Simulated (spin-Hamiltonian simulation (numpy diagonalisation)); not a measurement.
# Muon spin polarisation beside ¹⁹F nuclei

Without an applied field, a muon's spin precesses in the fields of nearby nuclear moments. The curve is computed for a muon at rest with two ¹⁹F nuclei 1.17 Å away that it sees at an angle of 157°, averaged over a powder.

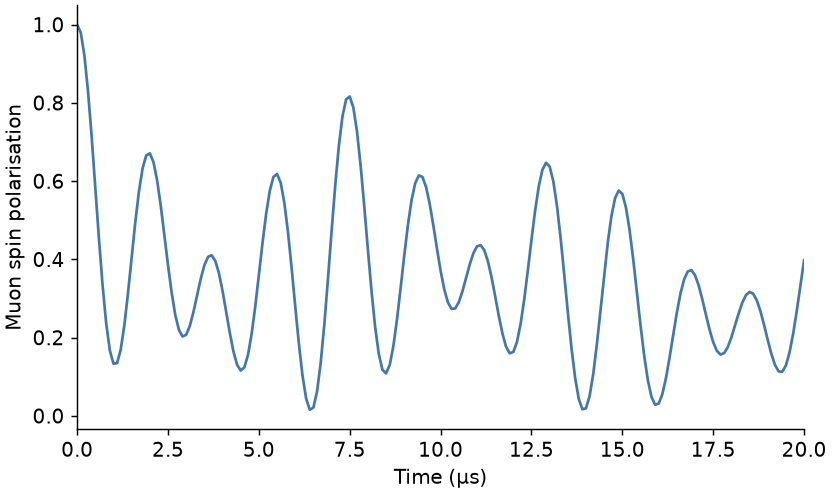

The polarisation first falls to 0.13 at 1.0 µs. Several frequencies overlap in the signal; the strongest parts are near 0.54 and 0.40 MHz. They scale with the dipolar frequency (μ₀/4π) h γ_μ γ_n / r³, 0.228 MHz for the ¹⁹F nuclei, and so with 1/r³: the signal measures the distance to them. For this arrangement of nuclei a share of 0.41 doesn't oscillate. The whole curve is multiplied by a slow Gaussian damping (0.051 µs⁻¹) that stands for all other nuclei, so it tends to zero at long times.
